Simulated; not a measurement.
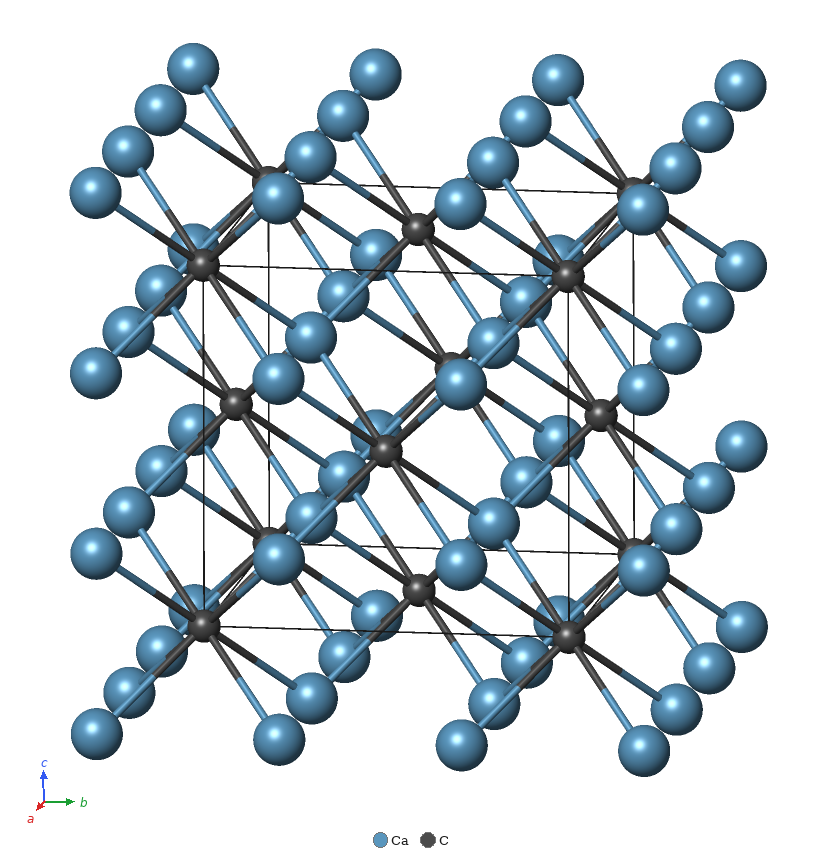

Shown here is a ball-and-stick view of the crystal, taken slightly off an axis. Thin lines show the drawn cell (a repeat of the simulation cell), with boundary atoms drawn in all their periodic places. Bonds that leave the box are completed with the atoms at their other ends.

Ca₂C, a = 6.297 Å, b = 6.297 Å, c = 6.297 Å, α = 89.27°, β = 89.27°, γ = 89.27°. Strictly the space group is R-3m (No. 166, within 0.01 Å). It is a distorted form of a face-centred cubic structure, space group Fm-3m (No. 225) within 0.25 Å: antifluorite. Its origin is a structure type filled with these elements by a generator (whether the compound takes this form wasn't checked). The cell was then strained or its atoms displaced on purpose. It went into a calculation with the program.

This one geometry was computed with an electronic-structure code (DFT, plane waves, PAW) at three levels of theory: HSE06, r2SCAN and PBE. It was relaxed with r2SCAN and then strained.

Question: How does the band gap change with the level of theory?

Answer: PBE: a gap of 0.21 eV, direct; r2SCAN: a gap of 0.42 eV, direct; HSE06: a gap of 0.82 eV, direct.

Question: Collect the results in a table.

Answer:
| level | cutoff (eV) | k-mesh of the run's cell | gap (eV) | pressure (GPa) |
| --- | --- | --- | --- | --- |
| HSE06 | 420 | 6×6×6 | 0.82 | -0.7 |
| r2SCAN | 500 | 8×8×8 | 0.42 | -1.1 |
| PBE | 420 | 8×8×8 | 0.21 | -0.3 |

Gaps are taken on the k-mesh, the band path or extra points of each run.

Wall times with 3 atoms in the input: PBE single point, 1.1 s; r2SCAN single point, 2.6 s; HSE06 single point, 28 s. They ran on 4 threads (processor not recorded). Launch command: `dft run input.yaml --threads 4 --pin off --max-ram 3686MiB --backend cpu --events-out ev --progress --plain --runs-dir out`. Each time covers all that its run computed. The program was a development build.
